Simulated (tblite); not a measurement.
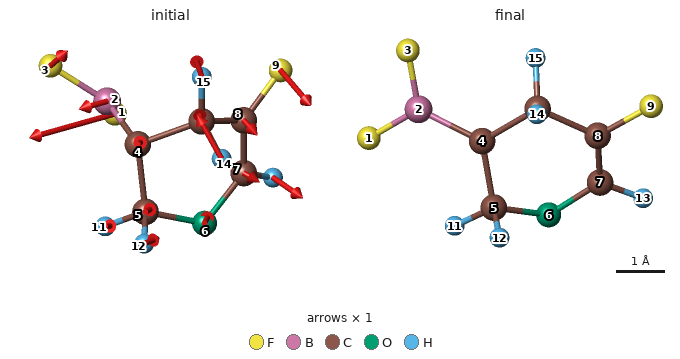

The structure of C$_{5}$H$_{5}$BF$_{3}$O (multiplicity 2) before (left) and after (right) a relaxation, at one scale. The red arrows give the displacements, at their true length.

The picture is a ball-and-stick view, seen face on.

The calculation used GFN2-xTB geometry optimisation, gas phase (tblite). 

**What changed between the two?**

The energy falls by 1.819 eV in 128 geometry steps. The largest move after the best rigid fit is that of an F atom, 2.30 Å. Largest moves by element: F 2.30 Å, H 1.20 Å, B 0.75 Å, O 0.70 Å, C 0.56 Å. Among the contacts that change: B–F 1.458 → 1.329 Å, B–C 1.577 → 1.515 Å, C–O 1.404 → 1.352 Å, C–C 1.520 → 1.493 Å. Among the angles between lasting bonds that change: B–C–C 111.2° → 122.6°, B–C–C 112.6° → 122.7°, C–C–C 115.5° → 123.9°.

Timing: the GFN2-xTB geometry optimisation behind this (15 atoms in its input) needed 0.69 s of wall time on one thread of Arm Neoverse V2, with a peak memory of 0.18 GiB. The host was shared with other jobs.
